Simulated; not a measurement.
# Interface layers in Al/LiF/Pt

Aim: how does a layer inserted at one face change the conductance of Al/LiF/Pt? The lower electrode is Al fcc(111), the upper one Pt fcc(111); the barrier is LiF rock salt(111) (Li and Li faces). In the first transport cell, after relaxation, the nearest pair of electrode and barrier is Al–Li at 2.71 Å, along the normal, at the lower face and Pt–Li at 2.42 Å, along the normal, at the upper one. Added layers are forced onto the same net, whatever their own spacing. All share a net of side 2.857 Å, which strains the lower electrode by +0.0 %, the upper one by +1.8 % and the barrier by -0.7 %, against typed lattice constants near PBE's. The first steps treat the bulk electrodes alone.

Method: PBE DFT, plane waves, PAW files, in the first sound run; inputs show where later runs differ.

### Step 1. The starting structure

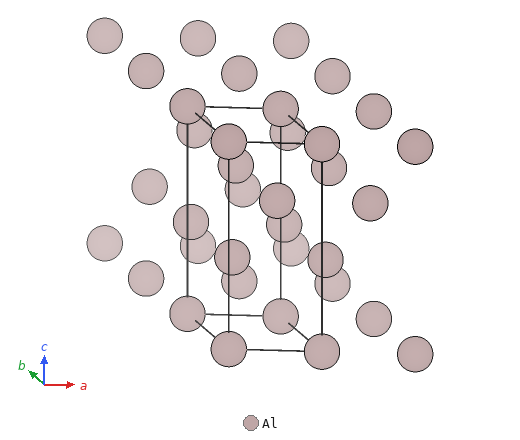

The starting structure, seen from a free direction (aluminium light grey). 2×3×1 cells are drawn. Some periodic images of atoms are drawn too.

### Step 2. Layer spacing of the electrode, electrode Al fcc(111), k-mesh 18×18×4

The electrode is held to the junction's net and relaxed along the normal; its spacing is used for the ideal lead layers.

The input, input.yaml:

```yaml
crystal:
  lattice:
    - [2.857, 0.0, 0.0]
    - [-1.4285, 2.4742345786, 0.0]
    - [0.0, 0.0, 6.9969904098]
  atoms:
    - { symbol: Al, position: [0.0, 0.0, 0.0] }
    - { symbol: Al, position: [0.3333333333, 0.6666666667, 0.3333333333] }
    - { symbol: Al, position: [0.6666666667, 0.3333333333, 0.6666666667] }
kpoints:
  mp_grid: { grid: [18, 18, 4] }
scf:
  occupations: { method: fermi_dirac, width: 0.1 }
  max_iter: 150
hamiltonian:
  xc: pbe
relax:
  f_tol: 0.01
  max_steps: 40
  cell: { fix: [a, b, angles] }
```

Started as:

```sh
$ dft run input.yaml --threads 4 --pin off --max-ram 12288MiB --backend cpu --events-out ev --progress --plain --runs-dir out
```

Numbers of over 12 decimals in the logs are rounded to 6 here.

What it wrote:

```text
Engine: dft, aarch64-unknown-linux-gnu
Pseudopotentials: kind: paw
Pseudopotential: Al, paw, valence charge 3, recommended cutoff 420 eV (normal), Al.paw
Functional definition: PBE
  parameter kappa = 0.804
  parameter beta = 0.066725
  exchange = pbe_x(kappa = kappa, mu = beta*pi^2/3)
  correlation = pbe_c(beta = beta)
Crystal: 3 atoms, lattice volume = 49.461 Å³
Basis set: ecut = 420 eV, 959 PW (Γ), exchange–correlation on 40×40×96 points (8 copies of the dense FFT grid, shifted against one another)
Bands: 9, of which v1, the nominal top of the filled ones, is band 5 counted from 1 (4 counted from 0)
Symmetry: 36 space group operations
Space group: R-3m (ITA 166), of the structure as read, at distance tolerance 3.7e-5 Å
k-points: 138 of 1296
Non-local potential: Al, projectors of the file, l = 0: 2, l = 1: 2, l = 2: 1
PAW form: soft (Blöchl's): semilocal exchange-correlation on the pseudo side does not see the compensation charge
PAW one-centre angular grid: Al, 110 points (default); XC on 64 Gauss nodes
Initial density: superposition of atomic densities (neutral atoms: chi_scale 0, normalization atom), corrected by the library's trained network
Initial wavefunctions: pseudopotential atomic-orbital guess
Functional: x = pbe(κ = 0.804, μ = 0.219515), c = pbe(β = 0.066725)
SCF iter   1: F=—  HF=-1612.534530 eV  |F-HF|=—  |Δ(HF+E_count)|=         —  Δρ=4.74e-4  dr2=3.48e-5  ethr=1.77e-3  ⟨swp⟩=6.1  Hψ=22246  notcnv=0  defer=21
automatic band count: the SCF goes on with 13 bands, as 9 were too few: the levels above may hold too much charge
preconditioner: auto → none  [metal: Δε(μ)=0.028 eV  Ē_g=10.358 eV  σ=0.100 eV  W_gap=0.07  n_scr=4 (ndim 8)  ℏωp=15.8 eV  f_vac=0.000  D(μ)=1.20/eV (n_scr^D=4)  sad-step TF]
SCF iter   2: F=—  HF=-1612.534657 eV  |F-HF|=—  |Δ(HF+E_count)|=   1.27e-4  Δρ=2.69e-4  dr2=1.25e-5  ethr=3.86e-7  ⟨swp⟩=2.1  Hψ=3382  notcnv=0  defer=23
iter 3 did not close the SCF: its close was put off for the readings that it lacked (scf_convergence_deferred on its scf_iter line)
SCF iter   3: F=-1612.534690 eV  HF=-1612.534690 eV  |F-HF|=5.73e-9  |Δ(HF+E_count)|=   3.26e-5  Δρ=1.61e-5  dr2=9.31e-8  ethr=1.39e-7  ⟨swp⟩=2.0  Hψ=2148  notcnv=0  defer=23
iter 4 did not close the SCF: its close was put off for the readings that it lacked (scf_convergence_deferred on its scf_iter line)
SCF iter   4: F=-1612.534690 eV  HF=-1612.534690 eV  |F-HF|=2.31e-9  |Δ(HF+E_count)|=  6.06e-10  Δρ=3.47e-6  dr2=2.78e-9  ethr=1.03e-9  ⟨swp⟩=2.0  Hψ=2157  notcnv=0  defer=23
iter 5 did not close the SCF: its close was put off for the readings that it lacked (scf_convergence_deferred on its scf_iter line)
SCF iter   5: F=-1612.534690 eV  HF=-1612.534690 eV  |F-HF|=3.01e-10  |Δ(HF+E_count)|=   2.25e-9  Δρ=1.32e-6  dr2=4.59e-10  ethr=3.08e-11  ⟨swp⟩=1.8  Hψ=1953  notcnv=0  defer=23
SCF iter   6: F=-1612.534690 eV  HF=-1612.534690 eV  |F-HF|=2.07e-11  |Δ(HF+E_count)|=  3.11e-10  Δρ=2.90e-7  dr2=2.02e-11  ethr=5.10e-12  ⟨swp⟩=1.0  Hψ=4483  notcnv=0
SCF 1 converged in 6 iterations: F = -1612.534690 eV  dr2 = 2.02e-11
  greatest PAW one-centre occupation: 0.446 electrons in one spin orbital (limit 2), on the Al atom at site 2 (counted from 0), in its partial waves of l = 0
relax step   1: F+E_penalty+E_count = -1612.53468962 eV  Δ(F+E_penalty+E_count) = +0.000e0 eV  max|allowed force component| = 1.328e-27 eV/Å  Δτ_max = 0.0000 Å  P = +0.049 GPa  Ω = 49.461 Å³  fix = [a, b, alpha, beta, gamma]  reactions: a +0.225, b +0.225 GPa  (6 SCF iters, dr2 threshold 1.00e-7 eV, accepted)
Crystal: 3 atoms, lattice volume = 49.358 Å³
Bands: 13, of which v1, the nominal top of the filled ones, is band 5 counted from 1 (4 counted from 0)
Initial density: handed on by an earlier stage of this run
Initial wavefunctions: those handed on with the density
iter 1 solved again at ethr=1.12e-7 eV; its pass at ethr=3.10e-3 eV (dr2=1.01e-5 eV) is discarded
SCF iter   1: F=—  HF=-1612.534777 eV  |F-HF|=—  |Δ(HF+E_count)|=         —  Δρ=1.34e-4  dr2=1.05e-5  ethr=1.12e-7  ⟨swp⟩=2.4  Hψ=12058  notcnv=0
preconditioner: auto → none  [metal: Δε(μ)=0.004 eV  Ē_g=10.372 eV  σ=0.100 eV  W_gap=0.01  n_scr=4 (ndim 8)  ℏωp=15.9 eV  f_vac=0.000  D(μ)=1.20/eV (n_scr^D=4)]
SCF iter   2: F=—  HF=-1612.534825 eV  |F-HF|=—  |Δ(HF+E_count)|=   4.84e-5  Δρ=5.51e-5  dr2=1.72e-6  ethr=1.12e-7  ⟨swp⟩=1.0  Hψ=1794  notcnv=0
iter 3 did not close the SCF: its close was put off for the readings that it lacked (scf_convergence_deferred on its scf_iter line)
SCF iter   3: F=-1612.534824 eV  HF=-1612.534824 eV  |F-HF|=3.03e-9  |Δ(HF+E_count)|=   8.75e-7  Δρ=2.61e-6  dr2=2.76e-9  ethr=1.92e-8  ⟨swp⟩=1.0  Hψ=1802  notcnv=0
iter 4 did not close the SCF: its close was put off for the readings that it lacked (scf_convergence_deferred on its scf_iter line)
SCF iter   4: F=-1612.534824 eV  HF=-1612.534824 eV  |F-HF|=6.59e-12  |Δ(HF+E_count)|=   3.54e-9  Δρ=3.35e-7  dr2=4.85e-11  ethr=3.07e-11  ⟨swp⟩=2.3  Hψ=2415  notcnv=0
iter 5 did not close the SCF: its close was put off for the readings that it lacked (scf_convergence_deferred on its scf_iter line)
SCF iter   5: F=-1612.534824 eV  HF=-1612.534824 eV  |F-HF|=4.55e-13  |Δ(HF+E_count)|=  3.64e-12  Δρ=5.05e-8  dr2=6.39e-13  ethr=1.00e-12  ⟨swp⟩=1.0  Hψ=1794  notcnv=0
SCF iter   6: F=-1612.534824 eV  HF=-1612.534824 eV  |F-HF|=4.55e-13  |Δ(HF+E_count)|=    0.00e0  Δρ=2.58e-9  dr2=2.49e-15  ethr=1.00e-12  ⟨swp⟩=1.0  Hψ=4140  notcnv=0
SCF 2 converged in 6 iterations: F = -1612.534824 eV  dr2 = 2.49e-15
relax step   2: F+E_penalty+E_count = -1612.53482426 eV  Δ(F+E_penalty+E_count) = -1.346e-4 eV  max|allowed force component| = 4.761e-28 eV/Å  Δτ_max = 0.0000 Å  P = +0.214 GPa  Ω = 49.358 Å³  energy of the carried Pulay correction = +4.729e-5 eV  fix = [a, b, alpha, beta, gamma]  reactions: a +0.306, b +0.306 GPa  (6 SCF iters, dr2 threshold 2.30e-7 eV, accepted)
Initial wavefunctions: pseudopotential atomic-orbital guess (no wavefunctions were taken with the density)
iter 1 solved again at ethr=1.21e-9 eV; its pass at ethr=3.10e-3 eV (dr2=1.08e-7 eV) is discarded
SCF iter   1: F=—  HF=-1612.534729 eV  |F-HF|=—  |Δ(HF+E_count)|=         —  Δρ=3.49e-6  dr2=2.22e-9  ethr=1.21e-9  ⟨swp⟩=3.1  Hψ=17064  notcnv=0
SCF iter   2: F=—  HF=-1612.534781 eV  |F-HF|=—  |Δ(HF+E_count)|=   5.23e-5  Δρ=1.52e-6  dr2=6.58e-10  ethr=2.47e-11  ⟨swp⟩=3.1  Hψ=2992  notcnv=0
SCF iter   3: F=—  HF=-1612.534781 eV  |F-HF|=—  |Δ(HF+E_count)|=  1.07e-10  Δρ=1.04e-6  dr2=2.54e-10  ethr=7.31e-12  ⟨swp⟩=1.0  Hψ=1794  notcnv=0
iter 4 did not close the SCF: its close was put off for the readings that it lacked (scf_convergence_deferred on its scf_iter line)
SCF iter   4: F=-1612.534781 eV  HF=-1612.534781 eV  |F-HF|=0.00e0  |Δ(HF+E_count)|=  2.40e-10  Δρ=2.30e-7  dr2=2.20e-11  ethr=2.82e-12  ⟨swp⟩=2.0  Hψ=2418  notcnv=0
iter 5 did not close the SCF: its close was put off for the readings that it lacked (scf_convergence_deferred on its scf_iter line)
SCF iter   5: F=-1612.534781 eV  HF=-1612.534781 eV  |F-HF|=0.00e0  |Δ(HF+E_count)|=  1.14e-12  Δρ=1.26e-7  dr2=6.05e-12  ethr=1.00e-12  ⟨swp⟩=1.0  Hψ=1794  notcnv=0
iter 6 did not close the SCF: its close was put off for the readings that it lacked (scf_convergence_deferred on its scf_iter line)
SCF iter   6: F=-1612.534781 eV  HF=-1612.534781 eV  |F-HF|=2.27e-13  |Δ(HF+E_count)|=  2.27e-13  Δρ=6.27e-8  dr2=1.44e-12  ethr=1.00e-12  ⟨swp⟩=1.0  Hψ=1794  notcnv=0
iter 7 did not close the SCF: its close was put off for the readings that it lacked (scf_convergence_deferred on its scf_iter line)
SCF iter   7: F=-1612.534781 eV  HF=-1612.534781 eV  |F-HF|=4.55e-13  |Δ(HF+E_count)|=  4.55e-13  Δρ=2.91e-8  dr2=3.07e-13  ethr=1.00e-12  ⟨swp⟩=1.0  Hψ=1794  notcnv=0
SCF iter   8: F=-1612.534781 eV  HF=-1612.534781 eV  |F-HF|=0.00e0  |Δ(HF+E_count)|=  6.82e-13  Δρ=9.44e-9  dr2=3.24e-14  ethr=1.00e-12  ⟨swp⟩=2.0  Hψ=4772  notcnv=0
SCF 3 converged in 8 iterations: F = -1612.534781 eV  dr2 = 3.24e-14
relax step   3: F+E_penalty+E_count = -1612.53478143 eV  Δ(F+E_penalty+E_count) = +4.283e-5 eV  max|allowed force component| = 1.202e-27 eV/Å  Δτ_max = 0.0000 Å  P = +0.213 GPa  Ω = 49.358 Å³  fix = [a, b, alpha, beta, gamma]  reactions: a +0.305, b +0.305 GPa  stress off target by 2.91e-2 GPa on what of the cell is left free  SCF on the basis re-selected at this cell (its energy is not comparable with the rows above)  (8 SCF iters)
basis re-selected at this cell: Δ(F+E_penalty+E_count) = +4.283e-5 eV, ΔP = -0.001 GPa vs the last step (what re-selecting the basis moved, of the pressure what is left beyond the Pulay correction that the steps carried, after the strain that the cell walked since its last selection, with what the two solves' SCF thresholds leave and, on support functions, any second-order correction that the steps lacked; it is no m [...]
SCF converged after 8 iterations
Free energy (F): -1612.534781 eV
Harris-Foulkes:  -1612.534781 eV  (|F-HF|=0.00e0)
Internal energy: -1612.495256 eV  (E = F + TS)
E sigma→0 (E₀):  -1612.515019 eV
Entropy (-TS):   -0.039526 eV (-13.175 meV/atom)
Fermi energy:    7.965341 eV
--- Per-component energies (eV) ---
  E_band       = 31.916367
  E_kinetic    = 68.444909
  E_local      = 29.821711  (includes V_loc(G=0)·N_el)
  E_nonlocal   = 30.951214
  E_hartree    = 0.315658
  E_xc         = -119.249302
  E_vxc        = -86.942649  (∫ρ·V_xc dr)
  E_paw        = -1402.023166  (= ΣΔE_a)
  E_vpaw       = -10.990128  (= ΣTr[D̂ρ^β])
  E_aug_tail   = -0.000007  (compensation charges beyond the density's cutoff)
  E_ewald      = -220.756273
  E_smearing   = -0.039526  (= −TS)
  E_closure    = 0.000000  (closes the sum)
  Σ components = -1612.534781   (vs F -1612.534781, Δ=0.00e0)
--- Forces (eV/Å), atoms counted from 1 ---
  atom   1  Al     0.00000000     0.00000000     0.00000000
  atom   2  Al     0.00000000     0.00000000     0.00000000
  atom   3  Al     0.00000000     0.00000000    -0.00000000
  max |Σ_I F_I| component: 1.80e-27 eV/Å
--- Stress (GPa, compression-positive) ---
        0.305287       0.000000      -0.000000
        0.000000       0.305287       0.000000
       -0.000000       0.000000       0.029060
  P = ⅓ Tr σ = 0.2132 GPa (2.132 kbar)
--- Relaxed structure (2 steps of the walk, 2 accepted, 1 SCFs on fresh bases) ---
  F+E_penalty+E_count = -1612.53478143 eV   max|allowed force component| = 1.202e-27 eV/Å   (the final SCF, on the basis selected at the relaxed cell)
  cell:  # Å, volume = 49.3579 Å³
    - [2.857000, 0, 0]
    - [-1.428500, 2.474235, 0]
    - [0, 0, 6.982414]
  atoms:
    - { symbol: Al, position: [0, 0, 0] }
    - { symbol: Al, position: [0.333333, 0.666667, 0.333333] }
    - { symbol: Al, position: [0.666667, 0.333333, 0.666667] }
```

Elapsed: 3.9 s, on 4 threads of Arm Neoverse V1, shared host; peak memory 0.38 GiB.

Relaxation path:

```
step  energy less that of the first step (eV)  largest force component (eV/Å)  pressure (GPa)  volume (Å³)
   1                                   0.0000                          0.0000            0.05        49.46
   2                                  -0.0001                          0.0000            0.21        49.36
  3*                                  -0.0001                          0.0000            0.21        49.36
```

Relaxation steps marked * repeat the geometry before them on a plane-wave basis chosen anew for their cell, so energy and pressure can jump there.

Forces are held to the 36 operations that the run works with; a distortion that breaks them can't arise in this run.

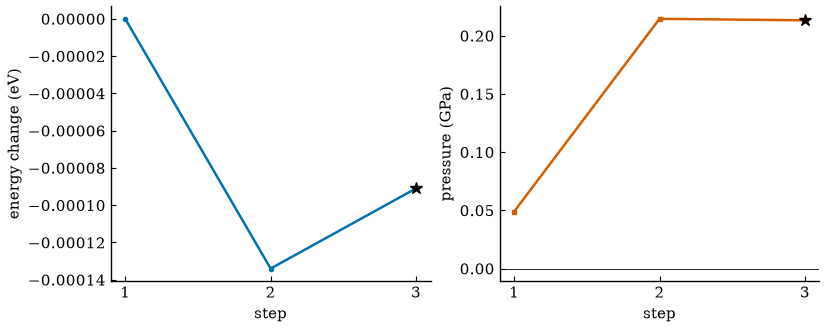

Energy and pressure along the relaxation. Stars mark steps on a basis chosen anew.

```
     cell as run  before  after  change
           a (Å)   2.857  2.857  -0.0 %
           b (Å)   2.857  2.857  -0.0 %
           c (Å)   6.997  6.982  -0.2 %
volume (Å³/atom)   16.49  16.45  -0.2 %
```

The relaxed structure:

```xyz
3
Lattice="2.8570 0.0000 0.0000 -1.4285 2.4742 0.0000 0.0000 0.0000 6.9824" Properties=species:S:1:pos:R:3 pbc="T T T"
Al    0.0000    0.0000    0.0000
Al    0.0000    1.6495    2.3275
Al    1.4285    0.8247    4.6549
```

Numbers from this step:

```yaml
free_energy: -1612.5348 eV
fermi_energy: 7.965 eV
pressure: 0.2132 GPa
```

(Continued in part 2 of 8.)

[Logs are printed without paths, hosts, clocks, repeated set-up lines and the standing remarks that a program may print on its own settings, such as how far it seeks lower states.]

[Hosts, paths, dates, database ids (printed as entryN), source tags and the programs' standing remarks are cut or masked in the printed files.]
